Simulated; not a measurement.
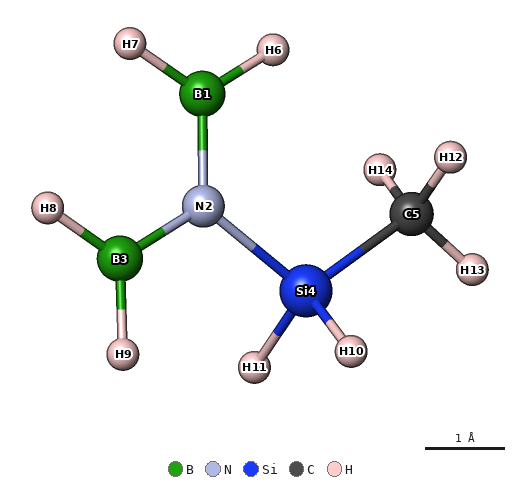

Starting structure of CH₉B₂NSi. The picture is a ball-and-stick view, seen at a tilt.

The start comes from PBE-D4/def2-SVP.

Theory: RKS PBE0-D4/def2-TZVP.

The input:
```yaml
crystal:
  periodic: [false, false, false]
  atoms:
    - {symbol: B, position_ang: [-1.034679, 0.071676, 1.451351]}
    - {symbol: N, position_ang: [-0.111231, -0.667623, 0.638578]}
    - {symbol: B, position_ang: [0.290570, -1.997336, 1.009770]}
    - {symbol: Si, position_ang: [0.612386, -0.027276, -0.895600]}
    - {symbol: C, position_ang: [0.041929, 1.721716, -1.268322]}
    - {symbol: H, position_ang: [-1.373560, 1.196348, 1.132037]}
    - {symbol: H, position_ang: [-1.471910, -0.442252, 2.462392]}
    - {symbol: H, position_ang: [-0.150502, -2.505753, 2.020853]}
    - {symbol: H, position_ang: [1.074114, -2.601904, 0.294230]}
    - {symbol: H, position_ang: [2.106223, -0.077933, -0.741777]}
    - {symbol: H, position_ang: [0.214295, -0.962612, -2.002506]}
    - {symbol: H, position_ang: [0.328294, 2.425746, -0.462239]}
    - {symbol: H, position_ang: [0.518055, 2.063021, -2.211053]}
    - {symbol: H, position_ang: [-1.056985, 1.774981, -1.398914]}
basis:
  gaussian: {orbitals: def2-TZVP}
hamiltonian: {xc: pbe0, dispersion: d4}
relax: {f_tol: 0.005, max_steps: 150}
```

Command:
```bash
dft run in.yaml --threads 4 --pin off --events-out ev --progress --plain --max-ram 10444MiB
```

> Predict the outcome.

Over 5 accepted moves (6 points after the start) the energy falls by 5.93 kJ/mol. The largest force component goes from 0.52 to 0.002 eV/Å. The line search rejected the trial step at point 3 of the run, counted from 0. The largest move after the best rigid fit is that of H8, 0.045 Å. Largest moves by element: H 0.045 Å, B 0.026 Å, C 0.025 Å, Si 0.020 Å, N 0.019 Å. Among the contacts that change: N2–Si4 1.813 → 1.776 Å, B3–H8 1.215 → 1.195 Å, B1–H6 1.217 → 1.198 Å, Si4–C5 1.877 → 1.859 Å. The run took 31 s on 4 threads of Arm Neoverse V1, on a shared host.

The structure at the end:

```xyz
14

B    -1.0201    0.0732    1.4358
N    -0.1083   -0.6573    0.6229
B     0.2847   -1.9775    0.9948
Si    0.6031   -0.0291   -0.8777
C     0.0384    1.7014   -1.2537
H    -1.3538    1.1807    1.1257
H    -1.4460   -0.4363    2.4300
H    -0.1502   -2.4715    1.9919
H     1.0532   -2.5760    0.2928
H     2.0809   -0.0712   -0.7264
H     0.2198   -0.9513   -1.9785
H     0.3193    2.3981   -0.4613
H     0.5101    2.0344   -2.1824
H    -1.0442    1.7532   -1.3851
```
